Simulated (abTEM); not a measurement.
# Intensity of 001 against tilt in RbCl

RbCl, cubic, space group Pm3̄m (No. 221), a = 3.995 Å. A beam of 300 keV electrons is tilted in steps through the Bragg condition of 001 (1.0 on the axis, a tilt of 2.46 mrad), in a multislice simulation (abTEM) with the atoms at rest. It is also turned 46 mrad off the zone axis [110], so that at the Bragg condition 88 % or more of the intensity stays in the row of reflections through the direct beam and 001.

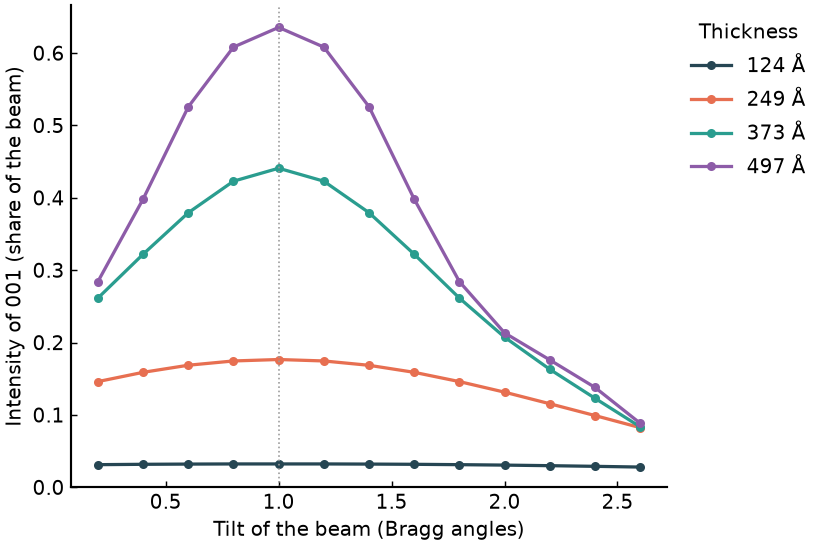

Behind 124 Å the curve is nearly flat, at about 3.2 %. Behind 497 Å the highest value shown is 64 %, at the Bragg condition. The potential includes the change by bonding. With free atoms alone the curve for 497 Å would differ by up to 17 % of its highest value; such differences let electron diffraction measure bonding. This is not the usual form of RbCl, which has the space group Fm3̄m.

The run (abTEM, rocking curves, RbCl) took 18 s on 1 thread of Arm Neoverse V2, shared host.
